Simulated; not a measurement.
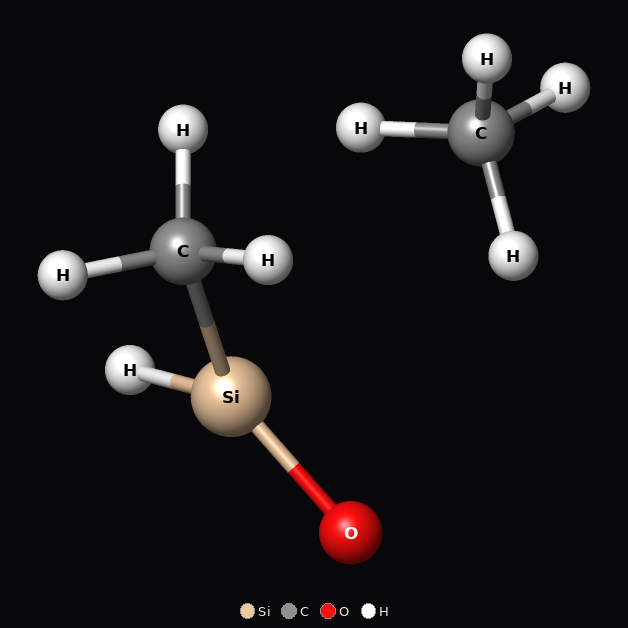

Sticks follow a distance rule. Harmonic vibrations computed with RKS PBE0-D4/def2-TZVP at a stationary point of the same level.

### Is this a minimum or a saddle point?

A minimum: no imaginary frequency, and the lowest mode lies at 56 cm⁻¹.

### How many vibrational modes are there, and where do they lie?

30 modes: 56, 63, 76, 84, 95, 114, 157, 276, 505, 669, 760, 766, 920, 1243, 1273, 1319, 1326, 1339, 1432, 1437, 1553, 1555, 2210, 3032, 3047, 3124, 3143, 3156, 3164, 3170 cm⁻¹.

Cost: a run of the PBE0-D4/def2-TZVP vibrational analysis behind this (12 atoms in its input) took 1.9 min of wall time on 4 threads of Arm Neoverse V1. The host was shared, so the time is rough. The program was a development build.
